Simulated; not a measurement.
Molecular dynamics, with input and output: AlSiH4ClO (part 1 of 3)

System: AlSiH4ClO.
Method: RKS PBE0/6-31G*.

It belongs to a series of runs on one base structure; here: dynamics from the start. Figures and captions count atoms from 1; the log counts them from 0 in places.

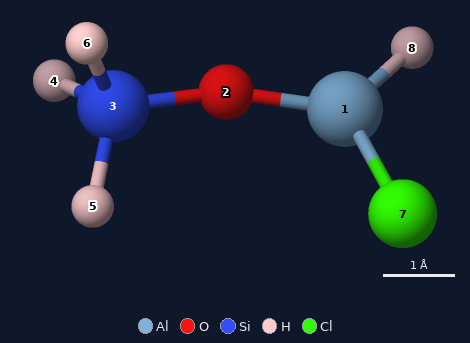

**Figure 1.** The starting structure (ball-and-stick view, seen at a tilt; atoms are numbered from 1 in the order of the input). Sticks mark near contacts. Bond lengths as drawn: Al–Cl 2.10 Å, Al–H 1.57 Å, Al–O 1.69 Å, H–Si 1.49 Å and O–Si 1.65 Å.

Input
```yaml
crystal:
  periodic: [false, false, false]
  atoms:
    - { symbol: Al, position_ang: [-0.130573, -0.033444, -0.251513] }
    - { symbol: O, position_ang: [-1.024236, -0.251443, 1.165079] }
    - { symbol: Si, position_ang: [-1.362237, -0.430487, 2.767231] }
    - { symbol: H, position_ang: [-2.573055, -1.28128, 2.925603] }
    - { symbol: H, position_ang: [-0.227286, -1.07671, 3.483992] }
    - { symbol: H, position_ang: [-1.623633, 0.899514, 3.384579] }
    - { symbol: Cl, position_ang: [1.955102, 0.181609, -0.12308] }
    - { symbol: H, position_ang: [-0.836882, 0.011541, -1.653892] }
basis:
  gaussian: { orbitals: "6-31G*" }
hamiltonian:
  xc: pbe0
md:
  timestep: 0.5
  n_steps: 100
  ensemble: nve
  temperature: 1000.0
  initial_velocities: maxwell_boltzmann
  seed: 177180
  masses: [{ species: H, mass: 3.016 }]
```

Hardware: 1 thread of Arm Neoverse V1, 24 GiB of memory available, shared host.

Command:
```bash
dft run input.yaml --threads 1 --pin off --max-ram 2048MiB --backend cpu --events-out ev --progress --plain --runs-dir out
```

The program's output
```
Engine: dft, aarch64-unknown-linux-gnu
Functional definition: PBE0
  parameter a = 0.25
  parameter kappa = 0.804
  parameter beta = 0.06672455060314922
  exchange = (1 - a)*pbe_x(kappa = kappa, mu = beta*pi^2/3) + a*exact_x
  correlation = pbe_c(beta = beta)
807 factors; integrals over basis functions are off by at most 6.6e-4 eV
mean field evaluation 1: about -29094.2274 eV, gradient 5.3e1 eV
mean field evaluation 2: about -29079.0435 eV, gradient 1.0e2 eV
mean field evaluation 4: about -29099.1210 eV, gradient 3.6e0 eV
mean field evaluation 8: about -29099.1751 eV, gradient 9.5e-2 eV
mean field evaluation 16: about -29099.1752 eV, gradient 2.1e-5 eV
mean field -29099.17516630 eV, -1069.3749632321 hartree, gradient 2.1e-5 eV, S^2 0.000000; 0 other end points of the search recorded, 0 dependent functions left out
the calculation of the forces begins
reference -29099.17520074 eV, -1069.3749644976 hartree; 28, 28 occupied and 52, 52 virtual orbitals, 807 factors
md step     0: t =     0.00 fs  T =  1000.0 K  F+E_penalty+E_count = -29099.17516630 eV  E_kin = 0.775560 eV  conserved = -29098.39960630 eV  (25 SCF iters)
these checks for a lower state are left out or cut short: starts, cluster_reference, orbital_swaps, neighbouring_geometries, increment
807 factors; integrals over basis functions are off by at most 6.5e-4 eV
mean field -29099.16980280 eV, -1069.3747661273 hartree, gradient 1.2e-5 eV, S^2 0.000000; 0 other end points of the search recorded, 0 dependent functions left out
the calculation of the forces begins
reference -29099.16983724 eV, -1069.3747673927 hartree; 28, 28 occupied and 52, 52 virtual orbitals, 807 factors
md step     1: t =     0.50 fs  T =   993.1 K  F+E_penalty+E_count = -29099.16980280 eV  E_kin = 0.770213 eV  conserved = -29098.39958974 eV  (23 SCF iters)
[... from here on the SCF iterations and repeated set-up lines of each step are left out, up to the last step ...]
md step     2: t =     1.00 fs  T =   972.6 K  F+E_penalty+E_count = -29099.15381509 eV  E_kin = 0.754277 eV  conserved = -29098.39953775 eV  (23 SCF iters)
md step     3: t =     1.50 fs  T =   939.4 K  F+E_penalty+E_count = -29099.12803852 eV  E_kin = 0.728586 eV  conserved = -29098.39945213 eV  (23 SCF iters)
md step     4: t =     2.00 fs  T =   895.5 K  F+E_penalty+E_count = -29099.09384378 eV  E_kin = 0.694507 eV  conserved = -29098.39933689 eV  (23 SCF iters)
md step     5: t =     2.50 fs  T =   843.1 K  F+E_penalty+E_count = -29099.05307251 eV  E_kin = 0.653875 eV  conserved = -29098.39919772 eV  (23 SCF iters)
md step     6: t =     3.00 fs  T =   785.1 K  F+E_penalty+E_count = -29099.00794238 eV  E_kin = 0.608900 eV  conserved = -29098.39904233 eV  (23 SCF iters)
md step     7: t =     3.50 fs  T =   724.7 K  F+E_penalty+E_count = -29098.96092000 eV  E_kin = 0.562040 eV  conserved = -29098.39888049 eV  (23 SCF iters)
md step     8: t =     4.00 fs  T =   665.1 K  F+E_penalty+E_count = -29098.91456521 eV  E_kin = 0.515841 eV  conserved = -29098.39872397 eV  (23 SCF iters)
md step     9: t =     4.50 fs  T =   609.6 K  F+E_penalty+E_count = -29098.87135340 eV  E_kin = 0.472769 eV  conserved = -29098.39858397 eV  (23 SCF iters)
md step    10: t =     5.00 fs  T =   560.9 K  F+E_penalty+E_count = -29098.83349554 eV  E_kin = 0.435024 eV  conserved = -29098.39847135 eV  (23 SCF iters)
md step    11: t =     5.50 fs  T =   521.4 K  F+E_penalty+E_count = -29098.80277026 eV  E_kin = 0.404375 eV  conserved = -29098.39839514 eV  (23 SCF iters)
md step    12: t =     6.00 fs  T =   492.6 K  F+E_penalty+E_count = -29098.78038834 eV  E_kin = 0.382029 eV  conserved = -29098.39835953 eV  (23 SCF iters)
md step    13: t =     6.50 fs  T =   475.2 K  F+E_penalty+E_count = -29098.76691420 eV  E_kin = 0.368548 eV  conserved = -29098.39836651 eV  (21 SCF iters)
md step    14: t =     7.00 fs  T =   469.1 K  F+E_penalty+E_count = -29098.76224398 eV  E_kin = 0.363831 eV  conserved = -29098.39841318 eV  (23 SCF iters)
md step    15: t =     7.50 fs  T =   473.4 K  F+E_penalty+E_count = -29098.76565023 eV  E_kin = 0.367158 eV  conserved = -29098.39849228 eV  (23 SCF iters)
md step    16: t =     8.00 fs  T =   486.5 K  F+E_penalty+E_count = -29098.77588403 eV  E_kin = 0.377289 eV  conserved = -29098.39859529 eV  (23 SCF iters)
md step    17: t =     8.50 fs  T =   506.2 K  F+E_penalty+E_count = -29098.79131165 eV  E_kin = 0.392600 eV  conserved = -29098.39871166 eV  (23 SCF iters)
md step    18: t =     9.00 fs  T =   530.3 K  F+E_penalty+E_count = -29098.81007293 eV  E_kin = 0.411241 eV  conserved = -29098.39883169 eV  (23 SCF iters)
md step    19: t =     9.50 fs  T =   556.1 K  F+E_penalty+E_count = -29098.83023491 eV  E_kin = 0.431288 eV  conserved = -29098.39894674 eV  (23 SCF iters)
md step    20: t =    10.00 fs  T =   581.4 K  F+E_penalty+E_count = -29098.84992809 eV  E_kin = 0.450878 eV  conserved = -29098.39905042 eV  (23 SCF iters)
md step    21: t =    10.50 fs  T =   603.8 K  F+E_penalty+E_count = -29098.86745300 eV  E_kin = 0.468315 eV  conserved = -29098.39913823 eV  (26 SCF iters)
md step    22: t =    11.00 fs  T =   621.7 K  F+E_penalty+E_count = -29098.88135557 eV  E_kin = 0.482148 eV  conserved = -29098.39920751 eV  (23 SCF iters)
md step    23: t =    11.50 fs  T =   633.4 K  F+E_penalty+E_count = -29098.89047348 eV  E_kin = 0.491216 eV  conserved = -29098.39925701 eV  (23 SCF iters)
md step    24: t =    12.00 fs  T =   637.8 K  F+E_penalty+E_count = -29098.89396026 eV  E_kin = 0.494674 eV  conserved = -29098.39928660 eV  (23 SCF iters)
md step    25: t =    12.50 fs  T =   634.4 K  F+E_penalty+E_count = -29098.89129366 eV  E_kin = 0.491997 eV  conserved = -29098.39929649 eV  (23 SCF iters)
md step    26: t =    13.00 fs  T =   622.8 K  F+E_penalty+E_count = -29098.88227604 eV  E_kin = 0.482989 eV  conserved = -29098.39928695 eV  (23 SCF iters)
md step    27: t =    13.50 fs  T =   603.1 K  F+E_penalty+E_count = -29098.86703142 eV  E_kin = 0.467773 eV  conserved = -29098.39925831 eV  (23 SCF iters)
md step    28: t =    14.00 fs  T =   576.1 K  F+E_penalty+E_count = -29098.84600094 eV  E_kin = 0.446790 eV  conserved = -29098.39921088 eV  (23 SCF iters)
md step    29: t =    14.50 fs  T =   542.6 K  F+E_penalty+E_count = -29098.81993660 eV  E_kin = 0.420791 eV  conserved = -29098.39914536 eV  (23 SCF iters)
md step    30: t =    15.00 fs  T =   503.9 K  F+E_penalty+E_count = -29098.78988909 eV  E_kin = 0.390826 eV  conserved = -29098.39906283 eV  (23 SCF iters)
md step    31: t =    15.50 fs  T =   461.9 K  F+E_penalty+E_count = -29098.75718520 eV  E_kin = 0.358220 eV  conserved = -29098.39896536 eV  (23 SCF iters)
md step    32: t =    16.00 fs  T =   418.4 K  F+E_penalty+E_count = -29098.72338877 eV  E_kin = 0.324532 eV  conserved = -29098.39885702 eV  (23 SCF iters)
md step    33: t =    16.50 fs  T =   375.9 K  F+E_penalty+E_count = -29098.69023680 eV  E_kin = 0.291494 eV  conserved = -29098.39874237 eV  (23 SCF iters)
md step    34: t =    17.00 fs  T =   336.4 K  F+E_penalty+E_count = -29098.65955499 eV  E_kin = 0.260926 eV  conserved = -29098.39862920 eV  (23 SCF iters)
md step    35: t =    17.50 fs  T =   302.5 K  F+E_penalty+E_count = -29098.63314427 eV  E_kin = 0.234619 eV  conserved = -29098.39852507 eV  (23 SCF iters)
md step    36: t =    18.00 fs  T =   276.2 K  F+E_penalty+E_count = -29098.61265585 eV  E_kin = 0.214217 eV  conserved = -29098.39843856 eV  (23 SCF iters)
md step    37: t =    18.50 fs  T =   259.3 K  F+E_penalty+E_count = -29098.59945896 eV  E_kin = 0.201082 eV  conserved = -29098.39837715 eV  (23 SCF iters)
md step    38: t =    19.00 fs  T =   252.9 K  F+E_penalty+E_count = -29098.59452241 eV  E_kin = 0.196175 eV  conserved = -29098.39834740 eV  (22 SCF iters)
md step    39: t =    19.50 fs  T =   257.8 K  F+E_penalty+E_count = -29098.59832060 eV  E_kin = 0.199969 eV  conserved = -29098.39835163 eV  (22 SCF iters)
md step    40: t =    20.00 fs  T =   273.9 K  F+E_penalty+E_count = -29098.61078677 eV  E_kin = 0.212397 eV  conserved = -29098.39838992 eV  (22 SCF iters)
md step    41: t =    20.50 fs  T =   300.2 K  F+E_penalty+E_count = -29098.63131348 eV  E_kin = 0.232854 eV  conserved = -29098.39845938 eV  (23 SCF iters)
md step    42: t =    21.00 fs  T =   335.6 K  F+E_penalty+E_count = -29098.65880379 eV  E_kin = 0.260250 eV  conserved = -29098.39855354 eV  (23 SCF iters)
md step    43: t =    21.50 fs  T =   377.9 K  F+E_penalty+E_count = -29098.69176843 eV  E_kin = 0.293104 eV  conserved = -29098.39866448 eV  (23 SCF iters)
md step    44: t =    22.00 fs  T =   425.1 K  F+E_penalty+E_count = -29098.72845051 eV  E_kin = 0.329668 eV  conserved = -29098.39878271 eV  (26 SCF iters)
md step    45: t =    22.50 fs  T =   474.6 K  F+E_penalty+E_count = -29098.76696686 eV  E_kin = 0.368066 eV  conserved = -29098.39890044 eV  (23 SCF iters)
md step    46: t =    23.00 fs  T =   524.0 K  F+E_penalty+E_count = -29098.80544089 eV  E_kin = 0.406431 eV  conserved = -29098.39900964 eV  (23 SCF iters)
md step    47: t =    23.50 fs  T =   571.2 K  F+E_penalty+E_count = -29098.84212264 eV  E_kin = 0.443019 eV  conserved = -29098.39910398 eV  (23 SCF iters)
md step    48: t =    24.00 fs  T =   614.1 K  F+E_penalty+E_count = -29098.87548408 eV  E_kin = 0.476303 eV  conserved = -29098.39918131 eV  (23 SCF iters)
md step    49: t =    24.50 fs  T =   651.2 K  F+E_penalty+E_count = -29098.90427808 eV  E_kin = 0.505039 eV  conserved = -29098.39923866 eV  (23 SCF iters)
md step    50: t =    25.00 fs  T =   681.2 K  F+E_penalty+E_count = -29098.92757746 eV  E_kin = 0.528302 eV  conserved = -29098.39927536 eV  (23 SCF iters)
md step    51: t =    25.50 fs  T =   703.4 K  F+E_penalty+E_count = -29098.94478628 eV  E_kin = 0.545494 eV  conserved = -29098.39929257 eV  (23 SCF iters)
md step    52: t =    26.00 fs  T =   717.3 K  F+E_penalty+E_count = -29098.95563062 eV  E_kin = 0.556339 eV  conserved = -29098.39929112 eV  (23 SCF iters)
md step    53: t =    26.50 fs  T =   723.2 K  F+E_penalty+E_count = -29098.96014026 eV  E_kin = 0.560867 eV  conserved = -29098.39927315 eV  (23 SCF iters)
md step    54: t =    27.00 fs  T =   721.3 K  F+E_penalty+E_count = -29098.95861953 eV  E_kin = 0.559379 eV  conserved = -29098.39924052 eV  (23 SCF iters)
md step    55: t =    27.50 fs  T =   712.3 K  F+E_penalty+E_count = -29098.95161656 eV  E_kin = 0.552421 eV  conserved = -29098.39919541 eV  (23 SCF iters)
md step    56: t =    28.00 fs  T =   697.2 K  F+E_penalty+E_count = -29098.93988955 eV  E_kin = 0.540751 eV  conserved = -29098.39913884 eV  (24 SCF iters)
md step    57: t =    28.50 fs  T =   677.3 K  F+E_penalty+E_count = -29098.92437788 eV  E_kin = 0.525304 eV  conserved = -29098.39907378 eV  (24 SCF iters)
md step    58: t =    29.00 fs  T =   653.9 K  F+E_penalty+E_count = -29098.90616667 eV  E_kin = 0.507165 eV  conserved = -29098.39900161 eV  (24 SCF iters)
md step    59: t =    29.50 fs  T =   628.6 K  F+E_penalty+E_count = -29098.88645589 eV  E_kin = 0.487531 eV  conserved = -29098.39892443 eV  (24 SCF iters)
md step    60: t =    30.00 fs  T =   603.0 K  F+E_penalty+E_count = -29098.86652295 eV  E_kin = 0.467678 eV  conserved = -29098.39884488 eV  (23 SCF iters)
md step    61: t =    30.50 fs  T =   578.8 K  F+E_penalty+E_count = -29098.84767755 eV  E_kin = 0.448912 eV  conserved = -29098.39876545 eV  (23 SCF iters)
md step    62: t =    31.00 fs  T =   557.7 K  F+E_penalty+E_count = -29098.83120991 eV  E_kin = 0.432518 eV  conserved = -29098.39869152 eV  (23 SCF iters)
md step    63: t =    31.50 fs  T =   541.1 K  F+E_penalty+E_count = -29098.81832046 eV  E_kin = 0.419693 eV  conserved = -29098.39862712 eV  (23 SCF iters)
md step    64: t =    32.00 fs  T =   530.5 K  F+E_penalty+E_count = -29098.81004644 eV  E_kin = 0.411469 eV  conserved = -29098.39857767 eV  (23 SCF iters)
md step    65: t =    32.50 fs  T =   526.9 K  F+E_penalty+E_count = -29098.80717917 eV  E_kin = 0.408631 eV  conserved = -29098.39854777 eV  (23 SCF iters)
md step    66: t =    33.00 fs  T =   530.8 K  F+E_penalty+E_count = -29098.81018875 eV  E_kin = 0.411647 eV  conserved = -29098.39854183 eV  (23 SCF iters)
md step    67: t =    33.50 fs  T =   542.3 K  F+E_penalty+E_count = -29098.81916259 eV  E_kin = 0.420600 eV  conserved = -29098.39856251 eV  (26 SCF iters)
md step    68: t =    34.00 fs  T =   561.1 K  F+E_penalty+E_count = -29098.83377081 eV  E_kin = 0.435162 eV  conserved = -29098.39860917 eV  (23 SCF iters)
md step    69: t =    34.50 fs  T =   586.1 K  F+E_penalty+E_count = -29098.85326999 eV  E_kin = 0.454591 eV  conserved = -29098.39867922 eV  (22 SCF iters)
md step    70: t =    35.00 fs  T =   616.0 K  F+E_penalty+E_count = -29098.87654437 eV  E_kin = 0.477776 eV  conserved = -29098.39876826 eV  (23 SCF iters)
md step    71: t =    35.50 fs  T =   649.0 K  F+E_penalty+E_count = -29098.90218110 eV  E_kin = 0.503312 eV  conserved = -29098.39886881 eV  (23 SCF iters)
md step    72: t =    36.00 fs  T =   682.9 K  F+E_penalty+E_count = -29098.92857734 eV  E_kin = 0.529604 eV  conserved = -29098.39897368 eV  (23 SCF iters)
md step    73: t =    36.50 fs  T =   715.6 K  F+E_penalty+E_count = -29098.95405815 eV  E_kin = 0.554983 eV  conserved = -29098.39907530 eV  (23 SCF iters)
md step    74: t =    37.00 fs  T =   745.0 K  F+E_penalty+E_count = -29098.97699719 eV  E_kin = 0.577831 eV  conserved = -29098.39916624 eV  (23 SCF iters)
md step    75: t =    37.50 fs  T =   769.4 K  F+E_penalty+E_count = -29098.99592857 eV  E_kin = 0.596688 eV  conserved = -29098.39924072 eV  (24 SCF iters)
md step    76: t =    38.00 fs  T =   787.0 K  F+E_penalty+E_count = -29099.00963952 eV  E_kin = 0.610345 eV  conserved = -29098.39929492 eV  (24 SCF iters)
md step    77: t =    38.50 fs  T =   796.7 K  F+E_penalty+E_count = -29099.01723871 eV  E_kin = 0.617913 eV  conserved = -29098.39932541 eV  (24 SCF iters)
md step    78: t =    39.00 fs  T =   798.0 K  F+E_penalty+E_count = -29099.01820498 eV  E_kin = 0.618874 eV  conserved = -29098.39933144 eV  (24 SCF iters)
md step    79: t =    39.50 fs  T =   790.5 K  F+E_penalty+E_count = -29099.01240824 eV  E_kin = 0.613096 eV  conserved = -29098.39931254 eV  (23 SCF iters)
md step    80: t =    40.00 fs  T =   774.7 K  F+E_penalty+E_count = -29099.00011277 eV  E_kin = 0.600843 eV  conserved = -29098.39927018 eV  (23 SCF iters)
md step    81: t =    40.50 fs  T =   751.4 K  F+E_penalty+E_count = -29098.98195694 eV  E_kin = 0.582751 eV  conserved = -29098.39920638 eV  (23 SCF iters)
md step    82: t =    41.00 fs  T =   721.8 K  F+E_penalty+E_count = -29098.95891589 eV  E_kin = 0.559790 eV  conserved = -29098.39912547 eV  (23 SCF iters)
md step    83: t =    41.50 fs  T =   687.5 K  F+E_penalty+E_count = -29098.93224101 eV  E_kin = 0.533208 eV  conserved = -29098.39903256 eV  (23 SCF iters)
md step    84: t =    42.00 fs  T =   650.4 K  F+E_penalty+E_count = -29098.90338054 eV  E_kin = 0.504448 eV  conserved = -29098.39893267 eV  (23 SCF iters)
md step    85: t =    42.50 fs  T =   612.5 K  F+E_penalty+E_count = -29098.87388618 eV  E_kin = 0.475053 eV  conserved = -29098.39883354 eV  (23 SCF iters)
md step    86: t =    43.00 fs  T =   575.8 K  F+E_penalty+E_count = -29098.84530100 eV  E_kin = 0.446559 eV  conserved = -29098.39874236 eV  (23 SCF iters)
md step    87: t =    43.50 fs  T =   542.0 K  F+E_penalty+E_count = -29098.81904622 eV  E_kin = 0.420380 eV  conserved = -29098.39866646 eV  (23 SCF iters)
md step    88: t =    44.00 fs  T =   512.8 K  F+E_penalty+E_count = -29098.79631058 eV  E_kin = 0.397699 eV  conserved = -29098.39861112 eV  (23 SCF iters)
md step    89: t =    44.50 fs  T =   489.2 K  F+E_penalty+E_count = -29098.77796093 eV  E_kin = 0.379380 eV  conserved = -29098.39858061 eV  (23 SCF iters)
md step    90: t =    45.00 fs  T =   471.8 K  F+E_penalty+E_count = -29098.76447884 eV  E_kin = 0.365902 eV  conserved = -29098.39857640 eV  (26 SCF iters)
md step    91: t =    45.50 fs  T =   460.8 K  F+E_penalty+E_count = -29098.75593702 eV  E_kin = 0.357340 eV  conserved = -29098.39859743 eV  (23 SCF iters)
md step    92: t =    46.00 fs  T =   455.6 K  F+E_penalty+E_count = -29098.75201643 eV  E_kin = 0.353377 eV  conserved = -29098.39863990 eV  (23 SCF iters)
md step    93: t =    46.50 fs  T =   455.6 K  F+E_penalty+E_count = -29098.75206340 eV  E_kin = 0.353365 eV  conserved = -29098.39869796 eV  (23 SCF iters)
md step    94: t =    47.00 fs  T =   459.6 K  F+E_penalty+E_count = -29098.75517830 eV  E_kin = 0.356414 eV  conserved = -29098.39876472 eV  (23 SCF iters)
md step    95: t =    47.50 fs  T =   466.1 K  F+E_penalty+E_count = -29098.76032333 eV  E_kin = 0.361491 eV  conserved = -29098.39883277 eV  (23 SCF iters)
md step    96: t =    48.00 fs  T =   473.9 K  F+E_penalty+E_count = -29098.76643618 eV  E_kin = 0.367541 eV  conserved = -29098.39889469 eV  (22 SCF iters)
md step    97: t =    48.50 fs  T =   481.7 K  F+E_penalty+E_count = -29098.77253837 eV  E_kin = 0.373593 eV  conserved = -29098.39894564 eV  (22 SCF iters)
md step    98: t =    49.00 fs  T =   488.5 K  F+E_penalty+E_count = -29098.77782098 eV  E_kin = 0.378839 eV  conserved = -29098.39898171 eV  (22 SCF iters)
md step    99: t =    49.50 fs  T =   493.5 K  F+E_penalty+E_count = -29098.78170718 eV  E_kin = 0.382706 eV  conserved = -29098.39900105 eV  (22 SCF iters)
these checks for a lower state are left out or cut short: starts, cluster_reference, orbital_swaps, neighbouring_geometries, increment
807 factors; integrals over basis functions are off by at most 6.2e-4 eV
mean field -29098.78388291 eV, -1069.3605838329 hartree, gradient 2.3e-5 eV, S^2 0.000000; 0 other end points of the search recorded, 0 dependent functions left out
the calculation of the forces begins
reference -29098.78391698 eV, -1069.3605850848 hartree; 28, 28 occupied and 52, 52 virtual orbitals, 807 factors
807 factors; integrals over basis functions are off by at most 6.2e-4 eV
mean field -29098.78388291 eV, -1069.3605838329 hartree, gradient 2.3e-5 eV, S^2 0.000000; 1 other end points of the search recorded, 0 dependent functions left out
the calculation of the forces begins
reference -29098.78391698 eV, -1069.3605850848 hartree; 28, 28 occupied and 52, 52 virtual orbitals, 807 factors
md step   100: t =    50.00 fs  T =   496.3 K  F+E_penalty+E_count = -29098.78388291 eV  E_kin = 0.384880 eV  conserved = -29098.39900327 eV  (26 SCF iters)
```

Time and hardware: the PBE0/6-31G* dynamics run behind this (8 atoms in its input) took 6.8 min of wall time on one thread of Arm Neoverse V1. The machine was shared with other jobs. The program was a development build.
